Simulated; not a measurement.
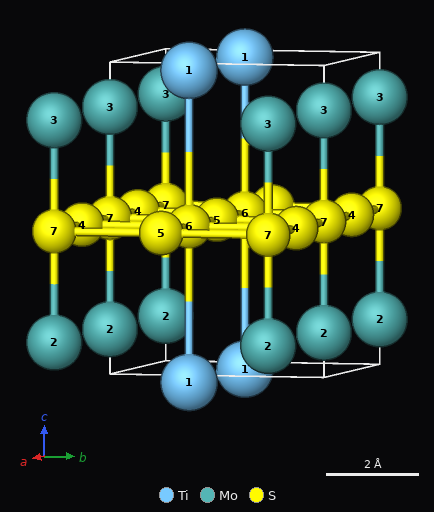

This is the input geometry for a relaxation of crystalline TiMo2S4 (a generated structure, set up in P4/mmm) (coarse preliminary run). A ball-and-stick model of the cell of the calculation, repeated 2 × 1 × 1 with one cell outlined, seen from a free direction.

Computed with DFT PBE, scalar-relativistic, plane waves, PAW.

Input
```yaml
crystal:
  lattice:
    - [4.8594405151, 0.0, 0.0]
    - [0.0, 4.8594405151, 0.0]
    - [0.0, 0.0, 6.8688770522]
  atoms:
    - { symbol: Ti, position: [0.5, 0.5, 0.0], spin: -2.11 }
    - { symbol: Mo, position: [0.0, 0.0, 0.1439221912] }
    - { symbol: Mo, position: [0.0, 0.0, 0.8560778088] }
    - { symbol: S, position: [0.5, 0.0, 0.5] }
    - { symbol: S, position: [0.0, 0.5, 0.5] }
    - { symbol: S, position: [0.5, 0.5, 0.5] }
    - { symbol: S, position: [0.0, 0.0, 0.5] }
basis:
  ecutwfc: 420
kpoints:
  mp_grid: { grid: [4, 4, 4] }
hamiltonian:
  xc: pbe
scf:
  occupations: { method: gaussian, width: 0.1 }
  lower_state_search: "off"
output:
  forces: true
  stress: true
  eigenvalues: true
  populations: true
magnetization:
  spin_polarized: true
relax:
  adjacent_minimum: "off"
  f_tol: 0.04
  max_steps: 70
  cell: { stress_tol: 0.4 }
```

Launched with:
```bash
dft run input.yaml --threads 1 --pin off --max-ram 2560MiB --backend cpu --events-out ev --progress --plain --runs-dir out
```

Predict the outcome.

The largest moves relative to the cell, 0.005 Å, are those of Mo2 and Mo3. Mo3 goes along +c. Ti and S stay in place. Cell: a = b 4.859 → 4.836 Å (−0.5 %), c 6.869 → 6.922 Å (+0.8 %). Volume −0.2 %. Among the contacts that change: Ti1–S6 3.434 → 3.461 Å, Mo2–S7 2.446 → 2.470 Å, S4–S6 2.430 → 2.418 Å, Mo2–Mo3 1.977 → 1.982 Å. The space group stays P4/mmm (No. 123). After 3 accepted moves (4 points after the start) the energy has fallen by 0.9 meV per atom. Largest force component: 0.0081 eV/Å at the start, 0.0052 eV/Å at the end. The pressure goes from −0.02 to −0.01 GPa. The SCF was repeated once at an unchanged geometry on a basis and grid sized afresh for the cell, which shifted the energy by less than 0.05 meV per atom at most. The run took 85 s on 1 thread of Arm Neoverse V2 (shared host), peak memory 0.55 GiB.

Step by step:

| step | E − E(0), meV/atom | largest force component, eV/Å | pressure, GPa | volume, Å³/atom | note |
| --- | --- | --- | --- | --- | --- |
| 0 | 0.00 | 0.0081 | -0.02 | 23.172 |  |
| 1 | -0.72 | 0.0627 | -0.14 | 23.184 |  |
| 2 | -0.90 | 0.0569 | 0.10 | 23.098 |  |
| 3 | -0.91 | 0.0052 | -0.01 | 23.127 |  |
| 4 | -0.91 | 0.0052 | -0.01 | 23.127 | same geometry, new basis |

Final geometry:

```
Ti Mo S
1.0
     4.83613    0.00000    0.00000
     0.00000    4.83613    0.00000
     0.00000    0.00000    6.92190
Ti Mo S
1 2 4
Cartesian
  2.4181 2.4181 0.0000
  4.8361 4.8361 0.9912
  4.8361 4.8361 5.9307
  2.4181 4.8361 3.4609
  4.8361 2.4181 3.4609
  2.4181 2.4181 3.4609
  4.8361 4.8361 3.4609
```
